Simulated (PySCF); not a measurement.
## N²⁺: atomic calculation

N²⁺, configuration 1s2 2s2 2p1, multiplicity 2. Computed at this level: unrestricted HF, STO-3G, non-relativistic, point nucleus (PySCF).

**Input file**
```python
from pyscf import gto, scf, dft, mp, cc
import basis_set_exchange as bse
mol = gto.M(atom="N 0 0 0", charge=2, spin=1, symmetry="D2h",
            basis=gto.basis.parse(bse.get_basis("STO-3G", elements=["N"], fmt="nwchem", header=False)))
mf = scf.UHF(mol)
mf.irrep_nelec = {'Ag': (2, 2), 'B2u': (1, 0)}
mf.kernel()
```

The script is an equivalent of what the driver set up; the driver started from orbitals of its own, so the log can be shorter than this script's would be, and it computed the properties (radii, ⟨L²⟩, response) afterwards. It held the occupations shell by shell, which the script's counts by irreducible representation don't always enforce.

The run was one of a batch that the task file lists, launched with:
```bash
OMP_NUM_THREADS=1 python <driver script> TASK.json OUT
```

**Output (extracts)**
```
damping factor = 0
level_shift factor = 0
DIIS = <class 'pyscf.scf.diis.CDIIS'>
diis_start_cycle = 1
diis_space = 10
diis_damp = 0
SCF conv_tol = 1e-09
SCF conv_tol_grad = None
number electrons alpha = 3  beta = 2
cycle= 1 E= -52.1268182982491  delta_E=    0  |g|=    0  |ddm|= 3.26e-16
converged SCF energy = -52.1268182982491  <S^2> = 0.75  2S+1 = 2
```

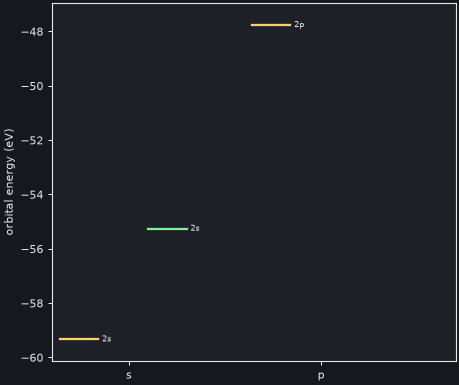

Figure 1. Orbital energies of the mean field, from the top down to −59.3 eV, by angular momentum, α spin at the left of each column and β at the right; ×n counts the orbitals under one label. The highest filled orbital is 2p α at −47.8 eV, the lowest empty one p α at −30.4 eV.

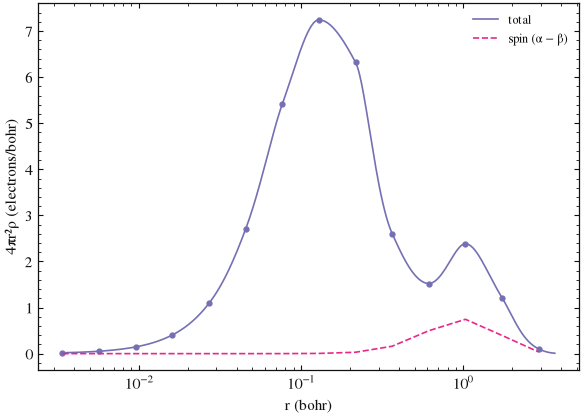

Figure 2. Spherically averaged radial density 4πr²ρ of the mean field and its spin part; markers are the stored points, which are sparse, and the line is a monotone interpolation between them. The largest stored value is 7.24 electrons/bohr at r = 0.13 bohr. Root-mean-square radii of the shells: 1s 0.263, 2p 1.41, 2s 1.43 bohr.

**What the run reported**

| quantity | value |
| --- | --- |
| outcome | converged |
| total energy | −52.126818 hartree |
| kinetic energy | 49.865357 hartree |
| −E/T (1 by the virial theorem at the basis-set limit) | 1.0454 |
| ⟨S²⟩ | 0.750 |
| ⟨L²⟩ | 2.00 |
| SCF iterations | 1 |
| hardware | 1 thread of Arm Neoverse N1, 40 GiB of memory available, shared host |

**What is odd here**

One thing in this input was made odd on purpose: minimal basis. The program ran to the end. Its numbers are those of this setting; this run alone doesn't show how far the oddity moves them.

Run time: the PySCF run behind this needed 0.04 s on one thread of Arm Neoverse N1. The machine was shared with other jobs. Work shared with other runs, such as the integrals, isn't counted.
